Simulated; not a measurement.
SiH₅ClO₂: geometry relaxation (part 1 of 2)

SiH₅ClO₂, computed with RKS PBE-D4/6-31G*.

The input holds or restrains some coordinates. It belongs to a series of runs on one base structure; here: pulled along the bonds that form and break, towards end A. Figures and captions count atoms from 1; the log counts them from 0 in places.

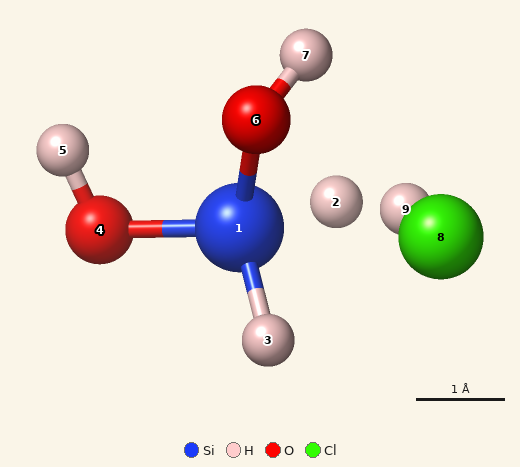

Fig. 1: The starting structure (ball-and-stick view, seen at a tilt; atoms are numbered from 1 in the order of the input). Bond lengths as drawn: H–O 1.01 Å, H–Si 1.46 Å and O–Si 1.68 Å.

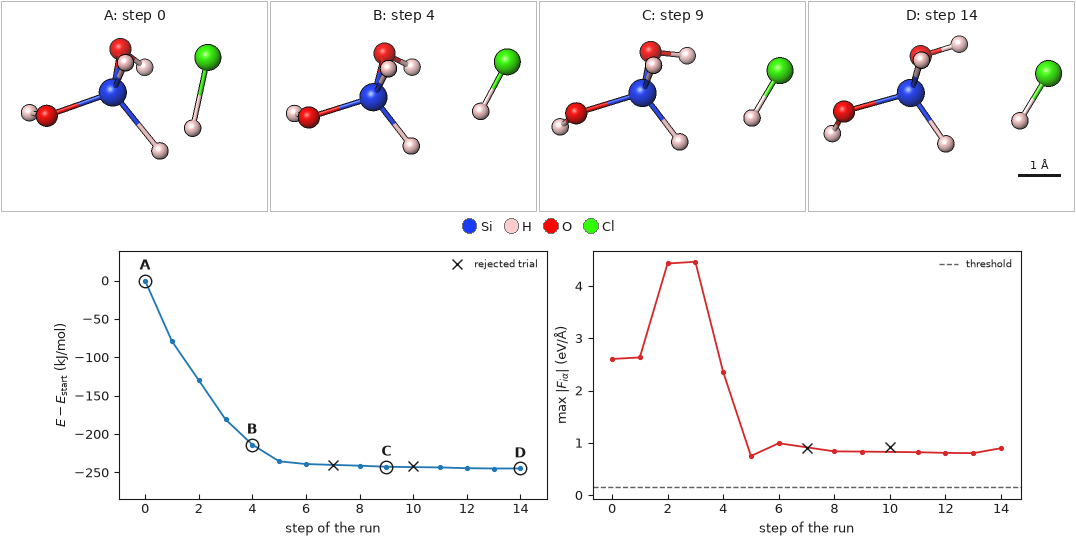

Fig. 2: Frames of the restrained relaxation (ball-and-stick view, seen at a tilt) above the curves, on which the letters mark them (the first geometry is step 0 here and step 1 in the log).

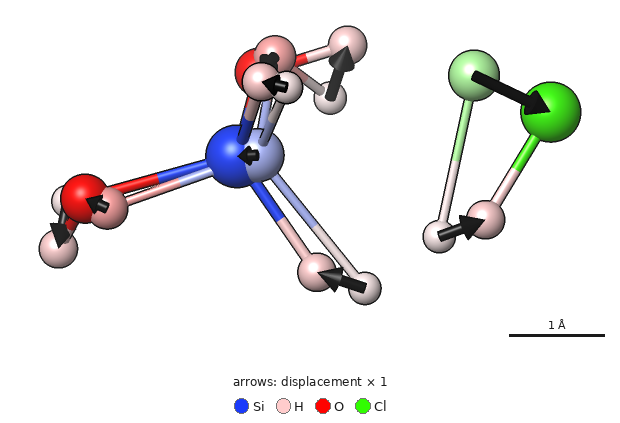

Fig. 3: Start (faint) and end (solid) with the displacements as black arrows, at true length (ball-and-stick view, seen at a tilt). The two geometries are laid on each other by the best rigid fit. The largest move after the best rigid fit is that of Cl8, 0.95 Å. Largest moves by element: Cl 0.95 Å, H 0.71 Å, O 0.29 Å, Si 0.23 Å. Among the contacts that change: Cl8–H9 1.746 → 1.342 Å, Si1–H2 1.810 → 1.482 Å, O4–H5 1.010 → 0.977 Å, Si1–H3 1.460 → 1.489 Å. New bonds form: Cl8–H9 (1.75 → 1.34 Å). Among the angles that change: H3–Si1–O4 109.5° → 105.3°, Si1–O6–H7 109.5° → 113.4°, H3–Si1–O6 109.5° → 113.1°. The energy falls by 244.8 kJ/mol in 14 geometry steps. The largest force component goes from 2.6 to 0.9 eV/Å. The line search rejected the trial steps at points 7, 10 (counted from 0) and went back. (Atoms are counted from 1 in the order of the input.)

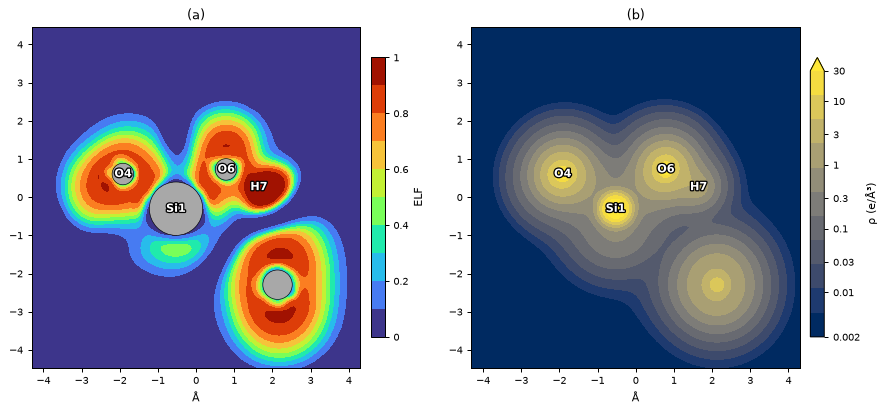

Fig. 4: (a) electron localisation function; (b) electron density on the plane of atoms Si1, O6 and H7. Grey discs, where drawn, cover atomic cores.

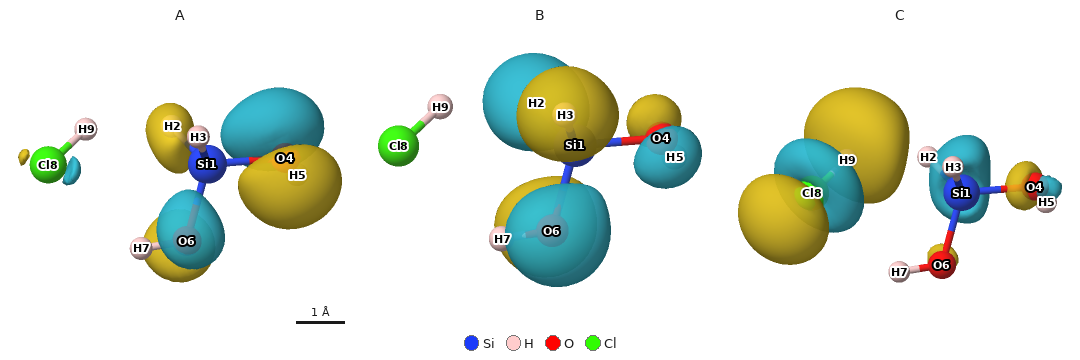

Fig. 5: Three frontier orbitals at ±0.1 Å⁻³ᐟ² (yellow and cyan are the two phases). A is the HOMO−1 (−7.41 eV). B is the HOMO (−6.99 eV). Its weight (Hirshfeld) is mainly on O6 (50 %), Si1 (15 %), H2 (10 %) and H3 (10 %). C is the LUMO (−1.19 eV). Its weight (Hirshfeld) is mainly on Cl8 (45 %), H9 (35 %) and Si1 (10 %). The HOMO–LUMO gap is 5.80 eV between the orbital energies.

The input that produced these results follows, with the program's output.

### Input file
```yaml
crystal:
  periodic: [false, false, false]
  atoms:
    - { symbol: Si, position_ang: [0.0, 0.0, 0.0] }
    - { symbol: H, position_ang: [0.0, 0.0, 1.81] }
    - { symbol: H, position_ang: [1.3768, 0.0, -0.4862] }
    - { symbol: O, position_ang: [-0.7913, 1.3709, -0.5594] }
    - { symbol: H, position_ang: [-1.7491, 1.1401, -0.7818] }
    - { symbol: O, position_ang: [-0.7913, -1.3709, -0.5594] }
    - { symbol: H, position_ang: [-1.2459, -1.8365, 0.2129] }
    - { symbol: Cl, position_ang: [1.2683, -1.9259, 0.7662] }
    - { symbol: H, position_ang: [0.5248, -0.7969, 1.8716] }
basis:
  gaussian: { orbitals: "6-31G*" }
hamiltonian:
  xc: pbe
  dispersion: d4
relax:
  f_tol: 0.15
  max_steps: 25
  restrain:
    - { distance: [0, 7], at: 3.33, k: 30.0 }
    - { distance: [8, 1], at: 1.86, k: 30.0 }
    - { distance: [0, 1], at: 1.46, k: 30.0 }
    - { distance: [8, 7], at: 1.37, k: 30.0 }
output:
  orbitals: {}
```

Launched with:
```bash
dft run input.yaml --threads 1 --pin off --max-ram 2048MiB --backend cpu --events-out ev --progress --plain --runs-dir out
```

### The program's output
```
The last accepted step is kept in [file] (removed where the run ends without a failure and the disk answers)
Engine: dft, aarch64-unknown-linux-gnu
Functional definition: PBE
  parameter kappa = 0.804
  parameter beta = 0.06672455060314922
  exchange = pbe_x(kappa = kappa, mu = beta*pi^2/3)
  correlation = pbe_c(beta = beta)
935 factors; their error is unknown
mean field evaluation 1: about -24550.3496 eV, gradient 7.4e1 eV
mean field evaluation 2: about -24471.6185 eV, gradient 1.8e2 eV
mean field evaluation 4: about -24559.4585 eV, gradient 1.9e1 eV
mean field evaluation 8: about -24560.0915 eV, gradient 9.5e-2 eV
mean field evaluation 16: about -24560.0369 eV, gradient 2.1e-5 eV
mean field -24560.03691909 eV, -902.5647093855 hartree, gradient 2.1e-5 eV, S^2 0.000000; 0 other end points of the search recorded, 0 dependent functions left out
the calculation of the forces begins
reference -24560.03695209 eV, -902.5647105982 hartree; 26, 26 occupied and 52, 52 virtual orbitals, 935 factors
relax step   1: F+E_penalty+E_count = -24560.22432212 eV  Δ(F+E_penalty+E_count) = +0.000e0 eV  max|allowed force component| = 2.604e0 eV/Å  E_restraint = 28.36536580 eV  max|allowed force component, restraints' pulls added| = 3.019e1 eV/Å  Δτ_max = 0.0000 Å  (27 SCF iters, accepted)
  distance Si 0 - Cl 7 = 2.4300 Å
  distance H 8 - H 1 = 0.9562 Å
  distance Si 0 - H 1 = 1.8100 Å
  distance H 8 - Cl 7 = 1.7462 Å
these checks for a lower state are left out or cut short: starts, cluster_reference, orbital_swaps, neighbouring_geometries, increment
935 factors; their error is unknown
mean field -24560.86230495 eV, -902.5950417565 hartree, gradient 2.6e-5 eV, S^2 0.000000; 0 other end points of the search recorded, 0 dependent functions left out
[... from here on the field's lines of each further geometry are left out, up to the last ...]
relax step   2: F+E_penalty+E_count = -24561.04164239 eV  Δ(F+E_penalty+E_count) = -8.173e-1 eV  max|allowed force component| = 2.633e0 eV/Å  E_restraint = 12.71942633 eV  max|allowed force component, restraints' pulls added| = 2.023e1 eV/Å  Δτ_max = 0.1949 Å  (33 SCF iters, accepted)
relax step   3: F+E_penalty+E_count = -24561.56854329 eV  Δ(F+E_penalty+E_count) = -5.269e-1 eV  max|allowed force component| = 4.430e0 eV/Å  E_restraint = 3.84155591 eV  max|allowed force component, restraints' pulls added| = 1.015e1 eV/Å  Δτ_max = 0.1914 Å  (32 SCF iters, accepted)
relax step   4: F+E_penalty+E_count = -24562.09853671 eV  Δ(F+E_penalty+E_count) = -5.300e-1 eV  max|allowed force component| = 4.463e0 eV/Å  E_restraint = 0.47602381 eV  max|allowed force component, restraints' pulls added| = 3.092e0 eV/Å  Δτ_max = 0.1948 Å  (27 SCF iters, accepted)
relax step   5: F+E_penalty+E_count = -24562.43956146 eV  Δ(F+E_penalty+E_count) = -3.410e-1 eV  max|allowed force component| = 2.357e0 eV/Å  E_restraint = 0.01944282 eV  max|allowed force component, restraints' pulls added| = 2.116e0 eV/Å  Δτ_max = 0.1994 Å  (27 SCF iters, accepted)
relax step   6: F+E_penalty+E_count = -24562.66457992 eV  Δ(F+E_penalty+E_count) = -2.250e-1 eV  max|allowed force component| = 7.485e-1 eV/Å  E_restraint = 0.02332029 eV  max|allowed force component, restraints' pulls added| = 3.188e-1 eV/Å  Δτ_max = 0.1998 Å  (27 SCF iters, accepted)
relax step   7: F+E_penalty+E_count = -24562.70162461 eV  Δ(F+E_penalty+E_count) = -3.704e-2 eV  max|allowed force component| = 9.929e-1 eV/Å  E_restraint = 0.01922650 eV  max|allowed force component, restraints' pulls added| = 3.000e-1 eV/Å  Δτ_max = 0.1998 Å  (33 SCF iters, accepted)
relax step   8: F+E_penalty+E_count = -24562.71181314 eV  Δ(F+E_penalty+E_count) = -1.019e-2 eV  max|allowed force component| = 9.099e-1 eV/Å  E_restraint = 0.04037687 eV  max|allowed force component, restraints' pulls added| = 7.683e-1 eV/Å  Δτ_max = 0.1491 Å  (26 SCF iters, rejected (line search))
relax step   9: F+E_penalty+E_count = -24562.72389127 eV  Δ(F+E_penalty+E_count) = -2.227e-2 eV  max|allowed force component| = 8.374e-1 eV/Å  E_restraint = 0.02244411 eV  max|allowed force component, restraints' pulls added| = 1.889e-1 eV/Å  Δτ_max = 0.0725 Å  (27 SCF iters, accepted)
relax step  10: F+E_penalty+E_count = -24562.73808800 eV  Δ(F+E_penalty+E_count) = -1.420e-2 eV  max|allowed force component| = 8.329e-1 eV/Å  E_restraint = 0.02151482 eV  max|allowed force component, restraints' pulls added| = 1.163e-1 eV/Å  Δτ_max = 0.0995 Å  (26 SCF iters, accepted)
relax step  11: F+E_penalty+E_count = -24562.73157942 eV  Δ(F+E_penalty+E_count) = +6.509e-3 eV  max|allowed force component| = 9.170e-1 eV/Å  E_restraint = 0.01964075 eV  max|allowed force component, restraints' pulls added| = 9.170e-1 eV/Å  Δτ_max = 0.1474 Å  (27 SCF iters, rejected (line search))
relax step  12: F+E_penalty+E_count = -24562.74743471 eV  Δ(F+E_penalty+E_count) = -9.347e-3 eV  max|allowed force component| = 8.206e-1 eV/Å  E_restraint = 0.02118744 eV  max|allowed force component, restraints' pulls added| = 1.758e-1 eV/Å  Δτ_max = 0.0716 Å  (27 SCF iters, accepted)
relax step  13: F+E_penalty+E_count = -24562.75732828 eV  Δ(F+E_penalty+E_count) = -9.894e-3 eV  max|allowed force component| = 8.088e-1 eV/Å  E_restraint = 0.02189385 eV  max|allowed force component, restraints' pulls added| = 1.548e-1 eV/Å  Δτ_max = 0.0750 Å  (27 SCF iters, accepted)
relax step  14: F+E_penalty+E_count = -24562.76181521 eV  Δ(F+E_penalty+E_count) = -4.487e-3 eV  max|allowed force component| = 8.029e-1 eV/Å  E_restraint = 0.02401711 eV  max|allowed force component, restraints' pulls added| = 5.579e-1 eV/Å  Δτ_max = 0.1089 Å  (27 SCF iters, accepted)
the calculation of the forces begins
reference -24562.59961470 eV, -902.6588867123 hartree; 26, 26 occupied and 52, 52 virtual orbitals, 935 factors
relax step  15: F+E_penalty+E_count = -24562.76123938 eV  Δ(F+E_penalty+E_count) = +5.758e-4 eV  max|allowed force component| = 8.983e-1 eV/Å  E_restraint = 0.02061204 eV  max|allowed force component, restraints' pulls added| = 1.189e-1 eV/Å  Δτ_max = 0.1687 Å  (26 SCF iters, accepted)
  distance Si 0 - Cl 7 = 3.3390 Å
  distance H 8 - H 1 = 1.8597 Å
  distance Si 0 - H 1 = 1.4820 Å
  distance H 8 - Cl 7 = 1.3416 Å
935 factors; their error is unknown
mean field evaluation 128: about -24562.6544 eV, gradient 2.6e-1 eV
mean field -24562.59958060 eV, -902.6588854590 hartree, gradient 9.2e-6 eV, S^2 0.000000; 1 other end points of the search recorded, 0 dependent functions left out
the calculation of the forces begins
reference -24562.59961470 eV, -902.6588867123 hartree; 26, 26 occupied and 52, 52 virtual orbitals, 935 factors
Total energy: -24562.76127348 eV, -902.6648275628 hartree
Atom 0 at    -0.173036     0.108111    -0.114458 Å, force    -0.131418     0.036670    -0.898350 eV/Å
Atom 1 at    -0.076524     0.261406     1.356446 Å, force     0.096282     0.046614     0.700239 eV/Å
Atom 2 at     1.184615     0.095223    -0.724932 Å, force     0.118888     0.079224     0.030156 eV/Å
Atom 3 at    -0.926867     1.446778    -0.750028 Å, force    -0.113854     0.005026     0.053764 eV/Å
Atom 4 at    -1.838097     1.556719    -0.413767 Å, force     0.008553     0.071341    -0.070519 eV/Å
Atom 5 at    -1.071939    -1.242585    -0.491522 Å, force    -0.086473     0.056746     0.040017 eV/Å
Atom 6 at    -0.693998    -2.070518    -0.137742 Å, force     0.001986    -0.098400     0.012417 eV/Å
Atom 7 at     1.285076    -2.390575     1.552750 Å, force    -0.121816     0.571184     0.429664 eV/Å
Atom 8 at     0.903070    -1.183759     1.997153 Å, force     0.227853    -0.768404    -0.297388 eV/Å
Dipole moment:    -0.143597     0.033155     0.377192 e Å
```

Timing: the PBE-D4/6-31G* relaxation behind this (9 atoms in its input) took 40 s on one thread of Arm Neoverse V1, with a peak memory of 0.12 GiB. The host was shared, so the time is rough. The program was a development build.
